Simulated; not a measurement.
**Run report: RbSrO4, single-point calculation**

RbSrO4 (Cmmm, 6 atoms in the cell), computed with DFT PBE, scalar-relativistic, plane waves, PAW.

The structure was made by a generator, so it may or may not be a known phase. The run did not end well.

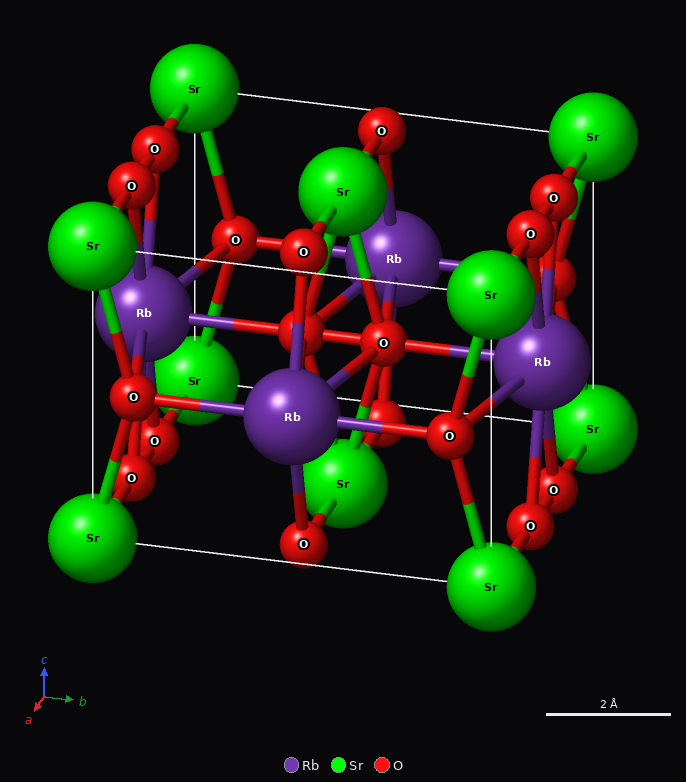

Fig. 1: The structure (ball-and-stick view of the cell 2 times as large as that of the calculation, set on its symmetry axes, seen at an oblique angle). An atom can appear more than once, as a periodic image.

## Input file
```yaml
crystal:
  lattice:
    - [3.0654769911, -3.3661065965, 0.0]
    - [3.0654769911, 3.3661065965, 0.0]
    - [0.0, 0.0, 5.2711206165]
  atoms:
    - { symbol: Rb, position: [0.5, 0.5, 0.5] }
    - { symbol: Sr, position: [0.0, 0.0, 0.0] }
    - { symbol: O, position: [0.6153902716, 0.6153902716, 0.0], spin: 0.13 }
    - { symbol: O, position: [0.3846097284, 0.3846097284, 0.0], spin: 0.13 }
    - { symbol: O, position: [0.102872515, 0.897127485, 0.5], spin: 0.24 }
    - { symbol: O, position: [0.897127485, 0.102872515, 0.5], spin: 0.24 }
basis:
  ecutwfc: 420
kpoints:
  mp_grid: { grid: [8, 8, 8] }
  band_path:
    path:
      - [[0.0, 0.0, 0.0], [-0.5, 0.5, 0.0], [-0.45733871, 0.54266129, 0.0]]
      - [[0.45733871, 0.45733871, 0.0], [0.0, 0.0, 0.0], [0.0, 0.0, 0.5], [0.45733871, 0.45733871, 0.5]]
      - [[-0.45733871, 0.54266129, 0.5], [-0.5, 0.5, 0.5], [-0.5, 0.5, 0.0]]
      - [[0.0, 0.0, 0.0], [0.0, 0.5, 0.0], [0.0, 0.5, 0.5], [0.0, 0.0, 0.5], [-0.5, 0.5, 0.5]]
    npoints: 14
hamiltonian:
  xc: pbe
scf:
  occupations: { method: gaussian, width: 0.1 }
  n_extra_bands: 15
output:
  forces: true
  stress: true
  eigenvalues: true
  populations: true
  dos: { projected: true, de: 0.02, nscf_kmesh: { grid: [10, 10, 10] } }
  bader: true
  write_density: true
  write_potential: true
  elf: true
  volumetric_format: npy
magnetization:
  spin_polarized: true
checkpoint:
  read: start.run
  write: ck
  compress: false
  write_wavefunctions: false
  write_every: 100000
```

Hardware: 1 thread of Intel Xeon @ 2.50GHz (Skylake/Cascade Lake), 189 GiB of memory available, shared host.

Launch command:
```bash
dft run input.yaml --threads 1 --pin off --max-ram 2560MiB --backend cpu --events-out ev --progress --plain --runs-dir out
```

## The program's output
```
Warning: checkpoint.read: spin seed differs: saved 5e5be05094a6…, current e814aa30c26a…; the loaded state replaces the seed-built initial guess (but the starting_ns of a DFT+U solve that opens without the state's occupation matrices), so the run may converge into the producing seed's basin, or, where the symmetry group that follows from this deck's starting moments and starting_ns does not hold the saved magnetisation, lose that magnetisation at its first build. Where atoms have moved since the state was saved, this difference can also decide whether moments are moved with them. A self-consistent run of this deck without the state starts from its starting moments and, under a DFT+U term, its starting_ns
scf.n_extra_bands = 15 over 22 filled bands (N_el = 43.0): the run solves 37 bands
Engine: dft, x86_64-unknown-linux-gnu
Pseudopotentials: kind: paw
Pseudopotential: Rb, paw, valence charge 9, recommended cutoff 420 eV (normal), Rb.paw
Pseudopotential: Sr, paw, valence charge 10, recommended cutoff 420 eV (normal), Sr.paw
Pseudopotential: O, paw, valence charge 6, recommended cutoff 420 eV (normal), O.paw
Functional definition: PBE
  parameter kappa = 0.804
  parameter beta = 0.06672455060314922
  exchange = pbe_x(kappa = kappa, mu = beta*pi^2/3)
  correlation = pbe_c(beta = beta)
Crystal: 6 atoms, lattice volume = 108.782 Å³
Basis set: ecut = 420 eV, 2153 PW (Γ), exchange–correlation on 64×64×72 points (8 copies of the dense FFT grid, shifted against one another)
Bands: 37, of which v1, the nominal top of the filled ones, is band 22 counted from 1 (21 counted from 0)
Symmetry: 8 space group operations
Space group: Cmmm (ITA 65), of the structure as read, at distance tolerance 4.8e-5 Å
Magnetic group: BNS 65.481 (UNI 579), of the structure as read, at distance tolerance 4.8e-5 Å
k-points: 105 of 512
Non-local potential: Rb, projectors of the file, l = 0: 3, l = 1: 2, l = 2: 2
Non-local potential: Sr, projectors of the file, l = 0: 3, l = 1: 2, l = 2: 2
Non-local potential: O, projectors of the file, l = 0: 2, l = 1: 2, l = 2: 1
PAW form: soft (Blöchl's): semilocal exchange-correlation on the pseudo side does not see the compensation charge
PAW one-centre angular grid: Rb, 110 points (default); XC on 64 Gauss nodes
PAW one-centre angular grid: Sr, 110 points (default); XC on 64 Gauss nodes
PAW one-centre angular grid: O, 110 points (default); XC on 64 Gauss nodes
Initial density: read from a saved state, or passed on in memory by an earlier SCF of this step, an earlier step, the calling program or the single point that the run made first
Stability of the state it starts from, as read at its close in the collinear treatment: not read negative (Ritz values of 1 − χ₀K, real part plus size of imaginary part, from 1.0 to 1.1, by its mixing steps under the symmetry group of the SCF that read it); its run was given moments
Starting moments: Σ|m| = 0.74 μB on 4 of 6 sites; this step starts from the density that it was given
Initial wavefunctions: pseudopotential atomic-orbital guess
Functional: x = pbe(κ = 0.804, μ = 0.2195149727645171), c = pbe(β = 0.06672455060314922)
iter 1 solved again at ethr=3.05e-6 eV; its pass at ethr=3.10e-3 eV (dr2=1.31e-3 eV) is discarded
SCF iter   1: F=—  HF=-9078.843798 eV  |F-HF|=—  |Δ(HF+E_count)|=         —  Δρ=1.74e-6 (↑1.73e-6 ↓1.74e-6)  dr2=8.05e-9  dr2_m=2.18e-10  M=1.000 μB ∫|m|=1.075 μB  β_m=0.30  ethr=3.05e-6  ⟨swp⟩=2.8  Hψ=63099  notcnv=0
eigensolver tolerance schedule: the retry pair's looser diagonalisation over-reported the residual by 163064.07 of it (diagonalisation noise at an unbounded share of the residual, at the tolerance the schedule requests for it); recorded, not acted on — ethr = c·dr2/N_el stays at c = 1.0e-1
preconditioner: auto → Kerker (q_TF=auto, 2.337 Å⁻¹)  [metal: Δε(μ)=0.014 eV  Ē_g=16.889 eV  σ=0.100 eV  W_gap=0.08  n_scr=22 (ndim 8)  ℏωp=22.2 eV  f_vac=0.067  D(μ)=3.15/eV (n_scr^D=22)]
spin=Collinear: Kerker preconditioning applied to the charge; magnetization (m = ρ↑ − ρ↓) channel mixes plain (no charge-response kernel on spin).
SCF iter   2: F=—  HF=-9078.843799 eV  |F-HF|=—  |Δ(HF+E_count)|=   1.18e-6  Δρ=9.51e-7 (↑7.99e-7 ↓9.51e-7)  dr2=1.98e-9  dr2_m=9.99e-11  M=1.000 μB ∫|m|=1.075 μB  β_m=0.25  ethr=1.87e-11  ⟨swp⟩=14.3  Hψ=60541  notcnv=0
SCF iter   3: F=-9078.843799 eV  HF=-9078.843799 eV  |F-HF|=5.68e-10  |Δ(HF+E_count)|=  2.84e-10  Δρ=5.34e-7 (↑5.34e-7 ↓5.34e-7)  dr2=7.14e-10  dr2_m=1.61e-11  M=1.000 μB ∫|m|=1.075 μB  ethr=4.60e-12  ⟨swp⟩=5.1  Hψ=31555  notcnv=0
SCF 1 converged in 3 iterations: F = -9078.843799 eV  dr2 = 7.14e-10
  greatest PAW one-centre occupation: 0.986 electrons in one spin orbital (limit 2), on the Sr atom at site 1 (counted from 0), in its partial waves of l = 0
NSCF: frozen V_eff on 158 k-points
NSCF: frozen V_eff on 186 k-points
```

## Outcome

| quantity | value |
| --- | --- |
| outcome | stopped at the time limit |
| space group (tolerance 0.01 Å) | Cmmm (65) |
| wall time | 6.4 min |
| peak memory | 0.86 GiB |

## What went wrong

The run was cut off by its time limit, so the output is incomplete. The program warns: the state was not tested for a lower one.
